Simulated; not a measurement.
The calculation's input:

```
crystal:
  periodic: [false, false, false]
  atoms:
    - { symbol: Si, position_ang: [-0.669985, -0.565849, -0.265344] }
    - { symbol: H, position_ang: [0.49205, -0.655639, 0.587636] }
    - { symbol: H, position_ang: [-0.53441, -1.564193, -1.353882] }
    - { symbol: H, position_ang: [-1.871457, -0.902636, 0.536741] }
    - { symbol: H, position_ang: [-0.810676, 0.787222, -0.838028] }
    - { symbol: H, position_ang: [1.739381, 0.765204, 0.941742] }
    - { symbol: Br, position_ang: [1.655098, 2.135791, 0.391035] }
basis:
  gaussian: { orbitals: def2-mTZVP }
hamiltonian:
  xc: b3lyp
  dispersion: d4
relax:
  f_tol: 0.03
  max_steps: 50
output:
  orbitals: {}
```

Run with:

```sh
dft run input.yaml --threads 2 --pin off --max-ram 3072MiB --backend cpu --events-out ev --progress --plain --runs-dir out
```

The fields are those of the relaxed geometry.

Computed with RKS B3LYP-D4/def2-mTZVP.

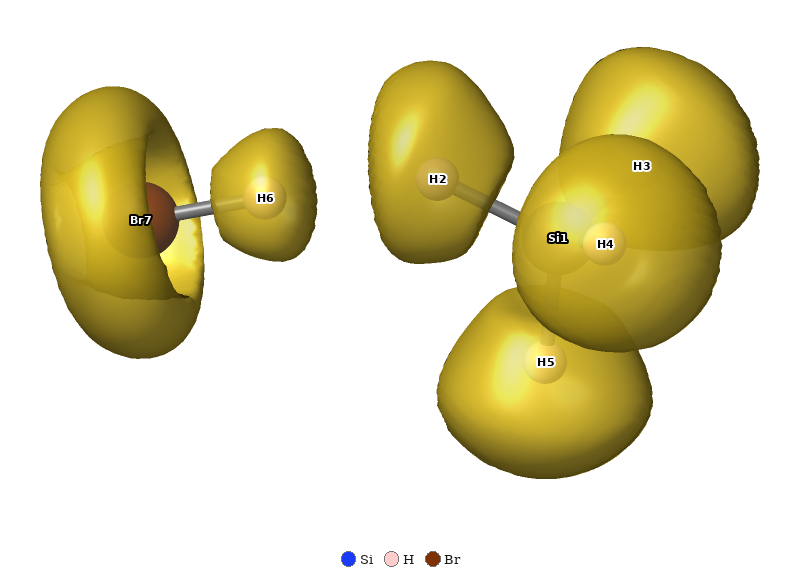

SiH$_{4}$···HBr. Isosurface of the ELF at 0.8 (yellow), seen at a tilt. Only the valence region is drawn (cores and ρ < 0.01 e/Å³ removed).

Identify the bonds, lone pairs and shells in this picture.

Answer. At this value the surface marks out five regions around hydrogen nuclei and one ring or bowl of non-bonding electrons around Br.

Values along some short contacts:
H2···H6 (1.97 Å): the ELF dips to about 0.05 between them. Br–H (1.44 Å): the ELF climbs to about 1 towards the hydrogen, as it does in any bond to H.

Timing: the B3LYP-D4/def2-mTZVP relaxation behind this (7 atoms in its input) took 36 s (wall time) on 2 threads of Arm Neoverse N1, with a peak memory of 0.14 GiB. The host was shared, so the time is rough. The program was a development build.
